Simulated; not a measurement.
**Lattice dynamics of Ca3SnS (model cell, started as antiperovskite)**

How does Ca3SnS (model cell, started as antiperovskite) vibrate, and is this structure a minimum?

Main program and level: unnamed code; DFT r2SCAN, scalar-relativistic, plane waves, PAW; PAW set soft_1.

The structure was built from a prototype and need not be the compound's stable phase.

### Step 1. The structure

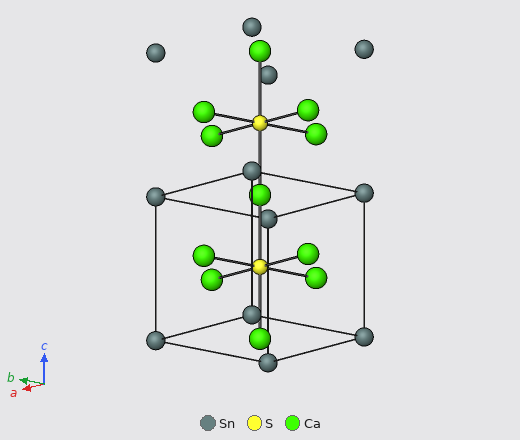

The starting structure, seen from a free direction (tin teal, sulfur yellow, calcium green). 1×1×2 cells are drawn. Some periodic images of atoms are drawn too.

As a file:

```cif
data_structure
_symmetry_space_group_name_H-M 'P 1'
_symmetry_Int_Tables_number 1
_cell_length_a 5.7936
_cell_length_b 5.7936
_cell_length_c 5.7936
_cell_angle_alpha 90.000
_cell_angle_beta 90.000
_cell_angle_gamma 90.000
_cell_volume 194.47
loop_
_atom_site_label
_atom_site_type_symbol
_atom_site_fract_x
_atom_site_fract_y
_atom_site_fract_z
_atom_site_occupancy
Sn1 Sn 0.00000 0.00000 0.00000 1
S2 S 0.50000 0.50000 0.50000 1
Ca3 Ca 0.50000 0.50000 0.00000 1
Ca4 Ca 0.50000 0.00000 0.50000 1
Ca5 Ca 0.00000 0.50000 0.50000 1
```

### Step 2. Bringing the structure to rest

Harmonic phonons are second derivatives at a point where the forces vanish, and they are wanted at zero stress, so atoms and cell are relaxed first.

The input, input.yaml:

```yaml
crystal:
  lattice:
    - [5.7936, 0.0, 0.0]
    - [0.0, 5.7936, 0.0]
    - [0.0, 0.0, 5.7936]
  atoms:
    - { symbol: Sn, position: [0.0, 0.0, 0.0] }
    - { symbol: S, position: [0.5, 0.5, 0.5] }
    - { symbol: Ca, position: [0.5, 0.5, 0.0] }
    - { symbol: Ca, position: [0.5, 0.0, 0.5] }
    - { symbol: Ca, position: [0.0, 0.5, 0.5] }
kpoints:
  mp_grid: { grid: [6, 6, 6] }
hamiltonian:
  xc: r2scan
  pseudopotentials: { kind: paw, paw: { folder: soft_1 } }
scf:
  occupations: { method: gaussian, width: 0.01 }
output:
  forces: true
  stress: true
  eigenvalues: true
  write_density: true
  write_potential: true
  elf: true
  volumetric_format: npy
relax:
  adjacent_minimum: "off"
  f_tol: 0.005
  max_steps: 80
  cell: { stress_tol: 0.05 }
```

The run is started by

```sh
$ dft run input.yaml --threads 4 --pin off --max-ram 16384MiB --backend cpu --events-out ev --progress --plain --runs-dir out
```

Numbers of over 12 decimals in the logs are rounded to 6 here.

Log:

```text
Engine: dft, aarch64-unknown-linux-gnu
Pseudopotentials: kind: paw
Pseudopotential: Sn, paw, valence charge 14, recommended cutoff 500 eV (meta_gga), soft_1/Sn.paw
Pseudopotential: S, paw, valence charge 6, recommended cutoff 500 eV (meta_gga), soft_1/S.paw
Pseudopotential: Ca, paw, valence charge 10, recommended cutoff 500 eV (meta_gga), soft_1/Ca.paw
Functional definition: r2SCAN
  parameter k0 = 0.174
  parameter k1 = 0.065
  parameter a1 = 4.9479
  exchange = r2scan_x(k0 = k0, k1 = k1, a1 = a1)
  correlation = r2scan_c
Crystal: 5 atoms, lattice volume = 194.467 Å³
Basis set: ecut = 500 eV, 4945 PW (Γ), exchange–correlation on 180×180×180 points (64 copies of the dense FFT grid, shifted against one another)
Bands: 30, of which v1, the nominal top of the filled ones, is band 25 counted from 1 (24 counted from 0)
Symmetry: 48 space group operations
Space group: Pm-3m (ITA 221), of the structure as read, at distance tolerance 5.8e-5 Å
k-points: 20 of 216
Non-local potential: Sn, projectors of the file, l = 0: 2, l = 1: 2, l = 2: 2, l = 3: 1
Non-local potential: S, projectors of the file, l = 0: 2, l = 1: 2, l = 2: 1
Non-local potential: Ca, projectors of the file, l = 0: 3, l = 1: 2, l = 2: 2
PAW form: soft (Blöchl's): semilocal exchange-correlation on the pseudo side does not see the compensation charge
PAW frozen core: Sn, regenerated for the run's functional (the file was generated under x = pbe(κ = 0.804, μ = 0.219515), c = pbe(β = 0.066725))
PAW frozen core: S, regenerated for the run's functional (the file was generated under x = pbe(κ = 0.804, μ = 0.219515), c = pbe(β = 0.066725))
PAW frozen core: Ca, regenerated for the run's functional (the file was generated under x = pbe(κ = 0.804, μ = 0.219515), c = pbe(β = 0.066725))
PAW one-centre angular grid: Sn, 590 points (default); XC on 160 Gauss nodes
PAW one-centre angular grid: S, 302 points (default); XC on 160 Gauss nodes
PAW one-centre angular grid: Ca, 302 points (default); XC on 160 Gauss nodes
Initial density: superposition of atomic densities (chi_scale 0.1, normalization cell, long waves kept (reshape's long-wave potential 0.00 eV rms))
Initial wavefunctions: pseudopotential atomic-orbital guess
Functional: x = r2scan, c = r2scan; τ floored in thin density (d = 2e-4 eV/Å³)
SCF iter   1: F=—  HF=-12414.728503 eV  |F-HF|=—  |Δ(HF+E_count)|=         —  Δρ=2.71e-2  dr2=2.22e0  dr2_τ=3.61e-2  ethr=3.10e-3  ⟨swp⟩=13.2  Hψ=3810  notcnv=0
preconditioner: auto → Resta (q_TF=auto, 2.176 Å⁻¹)  ε∞=6.6  [insulator: Δε(μ)=0.095 eV  Ē_g=4.220 eV  σ=0.010 eV  W_gap=1.00  n_scr=32 (ndim 8)  ℏωp=10.0 eV  f_vac=0.000  D(μ)=0.00/eV (n_scr^D=0)  ε∞_Penn≈6.6]
SCF iter   2: F=—  HF=-12414.594839 eV  |F-HF|=—  |Δ(HF+E_count)|=   1.34e-1  Δρ=1.23e-2  dr2=3.30e-1  dr2_τ=2.13e-2  ethr=3.10e-3  ⟨swp⟩=4.2  Hψ=1631  notcnv=0  defer=20
SCF iter   3: F=—  HF=-12414.692632 eV  |F-HF|=—  |Δ(HF+E_count)|=   9.78e-2  Δρ=5.69e-3  dr2=8.69e-2  dr2_τ=2.22e-3  ethr=6.61e-4  ⟨swp⟩=4.1  Hψ=1272  notcnv=0  defer=19
SCF iter   4: F=—  HF=-12414.747694 eV  |F-HF|=—  |Δ(HF+E_count)|=   5.51e-2  Δρ=1.24e-3  dr2=8.68e-3  dr2_τ=1.38e-4  ethr=1.74e-4  ⟨swp⟩=2.8  Hψ=844  notcnv=0  defer=18
SCF iter   5: F=—  HF=-12414.749656 eV  |F-HF|=—  |Δ(HF+E_count)|=   1.96e-3  Δρ=2.52e-4  dr2=2.72e-4  dr2_τ=1.17e-5  ethr=1.74e-5  ⟨swp⟩=3.8  Hψ=1028  notcnv=0  defer=19
SCF iter   6: F=—  HF=-12414.749884 eV  |F-HF|=—  |Δ(HF+E_count)|=   2.28e-4  Δρ=1.00e-4  dr2=4.42e-5  dr2_τ=8.83e-7  ethr=5.45e-7  ⟨swp⟩=3.0  Hψ=957  notcnv=0  defer=19
SCF iter   7: F=—  HF=-12414.749841 eV  |F-HF|=—  |Δ(HF+E_count)|=   4.22e-5  Δρ=2.33e-5  dr2=2.22e-6  dr2_τ=8.12e-8  ethr=8.84e-8  ⟨swp⟩=2.0  Hψ=747  notcnv=0  defer=19
SCF iter   8: F=—  HF=-12414.749842 eV  |F-HF|=—  |Δ(HF+E_count)|=   6.17e-7  Δρ=6.77e-6  dr2=2.79e-7  dr2_τ=3.73e-9  ethr=4.43e-9  ⟨swp⟩=2.0  Hψ=740  notcnv=0  defer=19
SCF iter   9: F=-12414.749842 eV  HF=-12414.749842 eV  |F-HF|=7.37e-9  |Δ(HF+E_count)|=   1.92e-9  Δρ=2.98e-6  dr2=2.68e-8  dr2_τ=1.53e-9  ethr=2.00e-10  ⟨swp⟩=20.0  Hψ=4784  notcnv=0
SCF 1 converged in 9 iterations: F = -12414.749842 eV  dr2 = 2.68e-8
  greatest PAW one-centre occupation: 0.995 electrons in one spin orbital (limit 2), on the Ca atom at site 3 (counted from 0), in its partial waves of l = 0
relax step   1: F+E_penalty+E_count = -12414.74984204 eV  Δ(F+E_penalty+E_count) = +0.000e0 eV  max|allowed force component| = 3.438e-29 eV/Å  Δτ_max = 0.0000 Å  P = -6.578 GPa  Ω = 194.467 Å³  (9 SCF iters, dr2 threshold 1.00e-7 eV, accepted)
Crystal: 5 atoms, lattice volume = 167.390 Å³
Basis set: ecut = 500 eV, 4169 PW (Γ), exchange–correlation on 180×180×180 points (64 copies of the dense FFT grid, shifted against one another)
Initial density: handed on by an earlier stage of this run
Initial wavefunctions: those handed on with the density
iter 1 solved again at ethr=2.25e-4 eV; its pass at ethr=3.10e-3 eV (dr2=1.12e-1 eV) is discarded
SCF iter   1: F=—  HF=-12415.507118 eV  |F-HF|=—  |Δ(HF+E_count)|=         —  Δρ=4.34e-3  dr2=1.14e-1  dr2_τ=4.14e-1  ethr=2.25e-4  ⟨swp⟩=1.9  Hψ=4217  notcnv=0
preconditioner: auto → Resta (q_TF=auto, 2.231 Å⁻¹)  ε∞=5.6  [insulator: Δε(μ)=0.065 eV  Ē_g=5.033 eV  σ=0.010 eV  W_gap=1.00  n_scr=26 (ndim 8)  ℏωp=10.7 eV  f_vac=0.000  D(μ)=0.00/eV (n_scr^D=0)  ε∞_Penn≈5.6]
SCF iter   2: F=—  HF=-12415.679594 eV  |F-HF|=—  |Δ(HF+E_count)|=   1.72e-1  Δρ=2.41e-3  dr2=1.80e-2  dr2_τ=1.42e-3  ethr=2.25e-4  ⟨swp⟩=3.2  Hψ=1304  notcnv=0
SCF iter   3: F=—  HF=-12415.683826 eV  |F-HF|=—  |Δ(HF+E_count)|=   4.23e-3  Δρ=9.26e-4  dr2=1.74e-3  dr2_τ=2.91e-5  ethr=3.59e-5  ⟨swp⟩=3.0  Hψ=963  notcnv=0
SCF iter   4: F=—  HF=-12415.685676 eV  |F-HF|=—  |Δ(HF+E_count)|=   1.85e-3  Δρ=3.86e-4  dr2=3.14e-4  dr2_τ=3.10e-5  ethr=3.47e-6  ⟨swp⟩=3.0  Hψ=1188  notcnv=0
SCF iter   5: F=—  HF=-12415.686154 eV  |F-HF|=—  |Δ(HF+E_count)|=   4.77e-4  Δρ=1.36e-4  dr2=3.41e-5  dr2_τ=1.04e-6  ethr=6.29e-7  ⟨swp⟩=2.0  Hψ=960  notcnv=0
SCF iter   6: F=—  HF=-12415.686190 eV  |F-HF|=—  |Δ(HF+E_count)|=   3.58e-5  Δρ=5.99e-5  dr2=6.86e-6  dr2_τ=2.79e-7  ethr=6.81e-8  ⟨swp⟩=2.3  Hψ=866  notcnv=0
SCF iter   7: F=-12415.686204 eV  HF=-12415.686204 eV  |F-HF|=2.18e-7  |Δ(HF+E_count)|=   1.44e-5  Δρ=8.79e-6  dr2=1.82e-7  dr2_τ=7.73e-9  ethr=1.00e-9  ⟨swp⟩=13.0  Hψ=5228  notcnv=0
SCF 2 converged in 7 iterations: F = -12415.686204 eV  dr2 = 1.82e-7
  greatest PAW one-centre occupation: 0.995 electrons in one spin orbital (limit 2), on the Ca atom at site 4 (counted from 0), in its partial waves of l = 0
[...]
iter 1 solved again at ethr=3.72e-4 eV; its pass at ethr=3.10e-3 eV (dr2=1.86e-1 eV) is discarded
SCF iter   1: F=—  HF=-12415.618382 eV  |F-HF|=—  |Δ(HF+E_count)|=         —  Δρ=5.75e-3  dr2=1.88e-1  dr2_τ=5.05e-1  ethr=3.72e-4  ⟨swp⟩=1.2  Hψ=3971  notcnv=0
preconditioner: auto → Resta (q_TF=auto, 2.292 Å⁻¹)  ε∞=5.7  [insulator: Δε(μ)=0.020 eV  Ē_g=5.393 eV  σ=0.010 eV  W_gap=0.84  n_scr=26 (ndim 8)  ℏωp=11.6 eV  f_vac=0.000  D(μ)=0.93/eV (n_scr^D=0)  ε∞_Penn≈5.7]
SCF iter   2: F=—  HF=-12415.921565 eV  |F-HF|=—  |Δ(HF+E_count)|=   3.03e-1  Δρ=2.84e-3  dr2=2.39e-2  dr2_τ=1.95e-3  ethr=3.72e-4  ⟨swp⟩=3.1  Hψ=1286  notcnv=0
SCF iter   3: F=—  HF=-12415.924298 eV  |F-HF|=—  |Δ(HF+E_count)|=   2.73e-3  Δρ=1.12e-3  dr2=1.93e-3  dr2_τ=4.84e-5  ethr=4.78e-5  ⟨swp⟩=3.0  Hψ=900  notcnv=0
SCF iter   4: F=—  HF=-12415.926490 eV  |F-HF|=—  |Δ(HF+E_count)|=   2.19e-3  Δρ=3.95e-4  dr2=3.69e-4  dr2_τ=2.62e-5  ethr=3.87e-6  ⟨swp⟩=3.1  Hψ=1397  notcnv=0  defer=10
SCF iter   5: F=—  HF=-12415.926781 eV  |F-HF|=—  |Δ(HF+E_count)|=   2.91e-4  Δρ=1.05e-4  dr2=2.62e-5  dr2_τ=4.73e-7  ethr=7.38e-7  ⟨swp⟩=2.0  Hψ=820  notcnv=0  defer=10
SCF iter   6: F=—  HF=-12415.926798 eV  |F-HF|=—  |Δ(HF+E_count)|=   1.64e-5  Δρ=4.09e-5  dr2=3.01e-6  dr2_τ=1.66e-7  ethr=5.24e-8  ⟨swp⟩=2.2  Hψ=854  notcnv=0  defer=10
SCF iter   7: F=-12415.926802 eV  HF=-12415.926802 eV  |F-HF|=2.33e-7  |Δ(HF+E_count)|=   4.20e-6  Δρ=1.24e-5  dr2=2.36e-7  dr2_τ=1.28e-8  ethr=1.00e-9  ⟨swp⟩=15.2  Hψ=5376  notcnv=0
SCF 3 converged in 7 iterations: F = -12415.926802 eV  dr2 = 2.36e-7
  Residual-converged pass: ⟨swp⟩=1.0  Hψ=680  notcnv=0  max |occ|·‖R‖ = 7.1e-9 eV (tolerance 1.0e-8 eV)  dr2=2.36e-7  dr2_τ=1.28e-8  dr2_onsite=1.12e-8  max |Δocc| = 6.4e-68
relax step   3: F+E_penalty+E_count = -12415.92680199 eV  Δ(F+E_penalty+E_count) = -2.406e-1 eV  max|allowed force component| = 1.967e-29 eV/Å  Δτ_max = 0.0000 Å  P = +1.854 GPa  Ω = 142.374 Å³  energy of the carried Pulay correction = +4.088e-3 eV  (7 SCF iters, dr2 threshold 5.00e-7 eV, accepted)
[...]
relax step   4: F+E_penalty+E_count = -12415.95713566 eV  Δ(F+E_penalty+E_count) = -3.033e-2 eV  max|allowed force component| = 4.401e-29 eV/Å  Δτ_max = 0.0000 Å  P = -0.348 GPa  Ω = 149.376 Å³  energy of the carried Pulay correction = +3.466e-3 eV  (7 SCF iters, dr2 threshold 5.00e-7 eV, accepted)
[...]
relax step   5: F+E_penalty+E_count = -12415.95857140 eV  Δ(F+E_penalty+E_count) = -1.436e-3 eV  max|allowed force component| = 6.942e-30 eV/Å  Δτ_max = 0.0000 Å  P = -0.021 GPa  Ω = 148.224 Å³  energy of the carried Pulay correction = +3.567e-3 eV  (5 SCF iters, dr2 threshold 3.03e-7 eV, accepted)
Basis set: ecut = 500 eV, 3791 PW (Γ), exchange–correlation on 160×160×160 points (64 copies of the dense FFT grid, shifted against one another)
Initial wavefunctions: pseudopotential atomic-orbital guess (no wavefunctions were taken with the density)
iter 1 solved again at ethr=6.52e-7 eV; its pass at ethr=3.10e-3 eV (dr2=3.26e-4 eV) is discarded
SCF iter   1: F=—  HF=-12415.955566 eV  |F-HF|=—  |Δ(HF+E_count)|=         —  Δρ=2.70e-4  dr2=7.38e-6  dr2_τ=3.48e-5  ethr=6.52e-7  ⟨swp⟩=3.5  Hψ=5319  notcnv=0
preconditioner: auto → Resta (q_TF=auto, 2.276 Å⁻¹)  ε∞=5.4  [insulator: Δε(μ)=0.270 eV  Ē_g=5.428 eV  σ=0.010 eV  W_gap=1.00  n_scr=26 (ndim 8)  ℏωp=11.4 eV  f_vac=0.000  D(μ)=0.00/eV (n_scr^D=0)  ε∞_Penn≈5.4]
SCF iter   2: F=—  HF=-12415.955585 eV  |F-HF|=—  |Δ(HF+E_count)|=   1.98e-5  Δρ=1.41e-4  dr2=2.02e-6  dr2_τ=3.92e-6  ethr=1.48e-8  ⟨swp⟩=2.2  Hψ=1001  notcnv=0
SCF iter   3: F=—  HF=-12415.955595 eV  |F-HF|=—  |Δ(HF+E_count)|=   1.01e-5  Δρ=2.80e-6  dr2=1.11e-8  dr2_τ=3.67e-9  ethr=4.05e-9  ⟨swp⟩=2.0  Hψ=1100  notcnv=0
SCF iter   4: F=—  HF=-12415.955596 eV  |F-HF|=—  |Δ(HF+E_count)|=   2.01e-8  Δρ=1.28e-6  dr2=3.21e-9  dr2_τ=1.05e-10  ethr=2.21e-11  ⟨swp⟩=2.4  Hψ=1041  notcnv=0
SCF iter   5: F=—  HF=-12415.955596 eV  |F-HF|=—  |Δ(HF+E_count)|=   6.10e-9  Δρ=4.65e-7  dr2=4.65e-10  dr2_τ=3.01e-11  ethr=6.41e-12  ⟨swp⟩=2.0  Hψ=1040  notcnv=0
SCF iter   6: F=-12415.955596 eV  HF=-12415.955596 eV  |F-HF|=1.46e-11  |Δ(HF+E_count)|=  5.33e-10  Δρ=1.50e-7  dr2=4.89e-11  dr2_τ=2.20e-12  ethr=1.00e-12  ⟨swp⟩=5.5  Hψ=3304  notcnv=0
SCF 6 converged in 6 iterations: F = -12415.955596 eV  dr2 = 4.89e-11
relax step   6: F+E_penalty+E_count = -12415.95559551 eV  Δ(F+E_penalty+E_count) = +2.976e-3 eV  max|allowed force component| = 8.230e-30 eV/Å  Δτ_max = 0.0000 Å  P = -0.025 GPa  Ω = 148.224 Å³  stress off target by 2.54e-2 GPa  SCF on the basis re-selected at this cell (its energy is not comparable with the rows above)  (6 SCF iters)
basis re-selected at this cell: Δ(F+E_penalty+E_count) = +2.976e-3 eV, ΔP = -0.004 GPa vs the last step (what re-selecting the basis moved, of the pressure what is left beyond the Pulay correction that the steps carried, after the strain that the cell walked since its last selection, with what the two solves' SCF thresholds leave and, on support functions, any second-order correction that the steps lacked; it is no measure of the basis error at this ecutwfc). The dense FFT grid was sized anew with the basis: this SCF ran on 40×40×40 points, the steps before it on 45×45×45, so part of this shift can come from that change (see relax.cell in the input reference). [rest of the remark cut]
SCF converged after 6 iterations
Free energy (F): -12415.955596 eV
Harris-Foulkes:  -12415.955596 eV  (|F-HF|=1.46e-11)
Internal energy: -12415.955596 eV  (E = F + TS)
E sigma→0 (E₀):  -12415.955596 eV
Fermi energy:    7.718742 eV
--- Per-component energies (eV) ---
  E_band       = -609.329099
  E_kinetic    = 1036.648400
  E_local      = -3668.856465  (includes V_loc(G=0)·N_el)
  E_nonlocal   = 447.059013
  E_hartree    = 1400.982756
  E_xc         = -579.768655
  E_vxc        = -712.056482  (∫ρ·V_xc dr)
  E_paw        = -7627.009676  (= ΣΔE_a)
  E_vpaw       = -555.940367  (= ΣTr[D̂ρ^β])
  E_aug_tail   = 0.000084  (compensation charges beyond the density's cutoff)
  E_vtau       = 41.851370  (kinetic-family band-sum trace: ∫τ·v_τ [+ j·A + Jᵃ·Aᵃ] dr)
  E_ewald      = -3424.974611
  E_core_change = -0.036442  (= ΣΔE_core)
  E_smearing   = -0.000000  (= −TS)
  E_closure    = 0.000000  (closes the sum)
  Σ components = -12415.955596   (vs F -12415.955596, Δ=0.00e0)
--- Forces (eV/Å), atoms counted from 1 ---
  atom   1  Sn     0.00000000    -0.00000000     0.00000000
  atom   2  S      0.00000000     0.00000000     0.00000000
  atom   3  Ca     0.00000000     0.00000000     0.00000000
  atom   4  Ca     0.00000000     0.00000000    -0.00000000
  atom   5  Ca     0.00000000     0.00000000     0.00000000
  max |Σ_I F_I| component: 1.67e-29 eV/Å
--- Stress (GPa, compression-positive) ---
       -0.025378      -0.000000      -0.000000
       -0.000000      -0.025378      -0.000000
       -0.000000      -0.000000      -0.025378
  P = ⅓ Tr σ = -0.0254 GPa (-0.254 kbar)
--- Band table (eV; the first three rows and the last of 20) ---
  k-point 0: bands = [... 21 lower, 2.9224, 7.5836, 7.5836, 7.5836, 7.8538, 7.8538, 7.9483, 7.9483, ... 1 higher]
  k-point 1: bands = [... 21 lower, 2.8987, 6.3959, 7.1547, 7.1547, 8.0094, 8.0187, 8.4132, 8.5870, ... 1 higher]
  k-point 2: bands = [... 21 lower, 2.8523, 5.3008, 6.8134, 6.8134, 8.1495, 8.4454, 8.9928, 9.4761, ... 1 higher]
  k-point 19: bands = [... 21 lower, 1.6515, 5.8769, 5.8769, 5.8769, 8.8824, 8.8824, 8.8824, 10.1322, ... 1 higher]
--- Relaxed structure (5 steps of the walk, 5 accepted, 1 SCFs on fresh bases) ---
  F+E_penalty+E_count = -12415.95559551 eV   max|allowed force component| = 8.230e-30 eV/Å   (the final SCF, on the basis selected at the relaxed cell)
  cell:  # Å, volume = 148.2243 Å³
    - [5.292243, 0, 0]
    - [0, 5.292243, 0]
    - [0, 0, 5.292243]
  atoms:
    - { symbol: Sn, position: [0, 0, 0] }
    - { symbol: S, position: [0.5, 0.5, 0.5] }
    - { symbol: Ca, position: [0.5, 0.5, 0] }
    - { symbol: Ca, position: [0.5, 0, 0.5] }
    - { symbol: Ca, position: [0, 0.5, 0.5] }
```

Run time: 30 s. Hardware: 4 threads of Arm Neoverse V1, shared host; peak memory 0.97 GiB.

Step by step:

| step | energy less that of the first step (eV) | largest force component (eV/Å) | pressure (GPa) | volume (Å³) |
| --- | --- | --- | --- | --- |
| 1 | 0.0000 | 0.0000 | -6.58 | 194.47 |
| 2 | -0.9364 | 0.0000 | -4.06 | 167.39 |
| 3 | -1.1770 | 0.0000 | 1.85 | 142.37 |
| 4 | -1.2073 | 0.0000 | -0.35 | 149.38 |
| 5 | -1.2087 | 0.0000 | -0.02 | 148.22 |
| 6* | -1.2058 | 0.0000 | -0.03 | 148.22 |

Relaxation steps marked * repeat the geometry before them on a plane-wave basis chosen anew for their cell, so energy and pressure can jump there.

The run keeps the 48 symmetry operations that it works with, so distortions that break them were not tested.

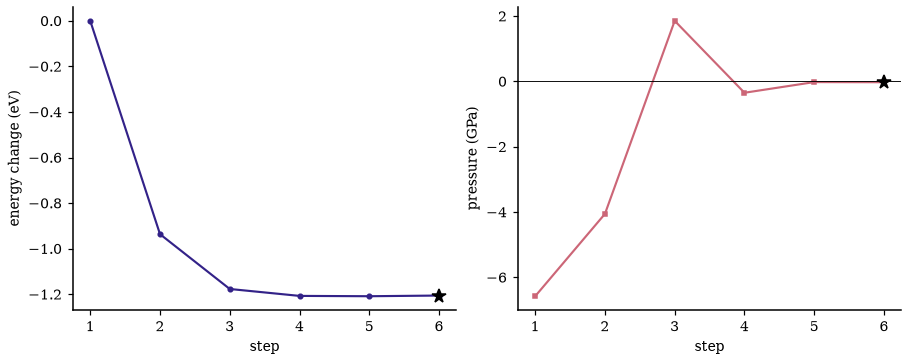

Energy and pressure along the relaxation. Stars mark steps on a basis chosen anew.

| conventional cell, symmetrised | before | after | change |
| --- | --- | --- | --- |
| a (Å) | 5.794 | 5.292 | -8.7 % |
| b (Å) | 5.794 | 5.292 | -8.7 % |
| c (Å) | 5.794 | 5.292 | -8.7 % |
| volume (Å³/atom) | 38.89 | 29.64 | -23.8 % |

The relaxed structure:

```cif
data_structure
_symmetry_space_group_name_H-M 'P 1'
_symmetry_Int_Tables_number 1
_cell_length_a 5.2922
_cell_length_b 5.2922
_cell_length_c 5.2922
_cell_angle_alpha 90.000
_cell_angle_beta 90.000
_cell_angle_gamma 90.000
_cell_volume 148.22
loop_
_atom_site_label
_atom_site_type_symbol
_atom_site_fract_x
_atom_site_fract_y
_atom_site_fract_z
_atom_site_occupancy
Sn1 Sn 0.00000 0.00000 0.00000 1
S2 S 0.50000 0.50000 0.50000 1
Ca3 Ca 0.50000 0.50000 0.00000 1
Ca4 Ca 0.50000 0.00000 0.50000 1
Ca5 Ca 0.00000 0.50000 0.50000 1
```

This step gave:

* pressure: -0.02538 GPa
* gap on the k-mesh: 0.2702 eV
* volume per atom: 29.64 Å³
* direct gap on mesh: 0.2702 eV

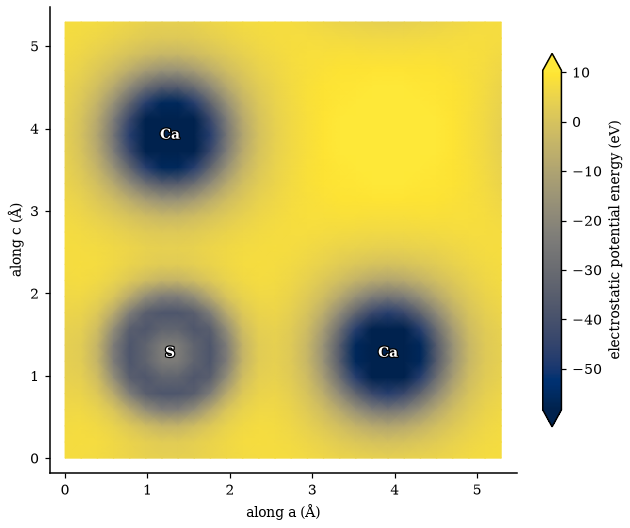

Electrostatic potential energy in the ac plane at fractional y = 0.500, with atoms of S and Ca within 0.2 Å of it. With pseudopotentials it is smooth inside the atoms' cores, unlike the true potential. The map starts off the cell's origin, so that atoms lie inside it.

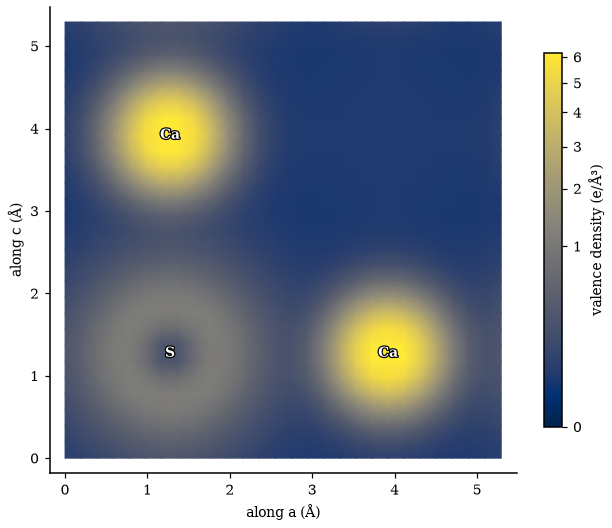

Valence density in the ac plane at fractional y = 0.500, with atoms of S and Ca within 0.2 Å of it. It is the smooth field of the valence electrons, not physical close to the nuclei. The map starts off the cell's origin, so that atoms lie inside it. The colour scale is stretched toward low values.

(Part 1 of 2 ends here.)

[Logs are printed without paths, hosts, clocks, repeated set-up lines and the standing remarks that a program may print on its own settings, such as how far it seeks lower states.]

[Hosts, paths, dates, database ids (printed as entryN), source tags and the programs' standing remarks are cut or masked in the printed files.]
